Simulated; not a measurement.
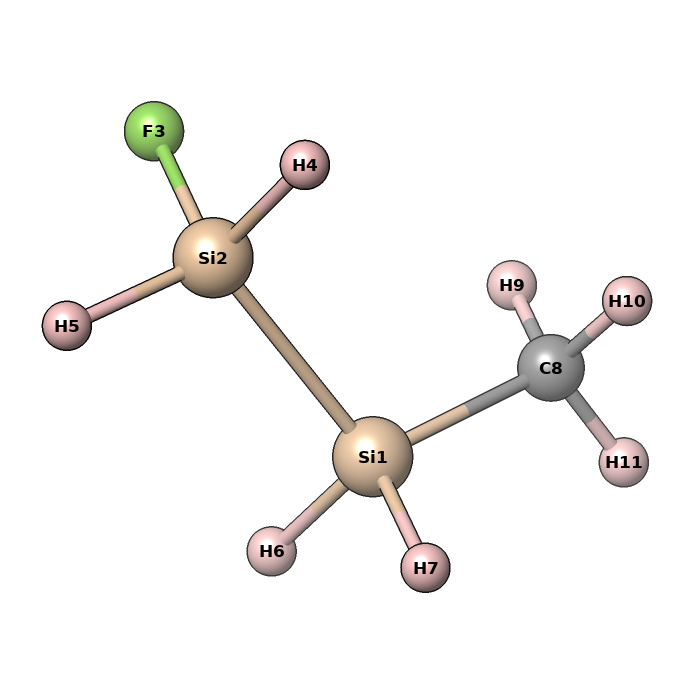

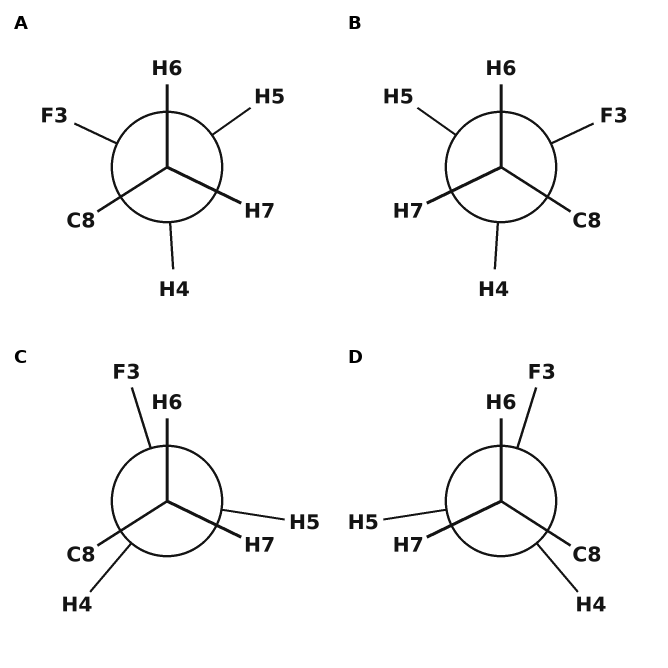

Depth is shown by fading: the farther an atom, the more it takes the colour of the background. Bonds that would overlap in a projection are set slightly apart. The geometry was computed by an optimisation with PBE0-D4/def2-TZVP.

### Which Newman projection shows the view along Si1–Si2, with Si1 in front?

A. The torsion angle C8–Si1–Si2–F3 is 58°, synclinal (gauche).

Time and hardware: the PBE0-D4/def2-TZVP run behind this (11 atoms in its input) took 43 s (wall time) on 4 threads of Arm Neoverse V2. The host was shared, and the program was a development build.
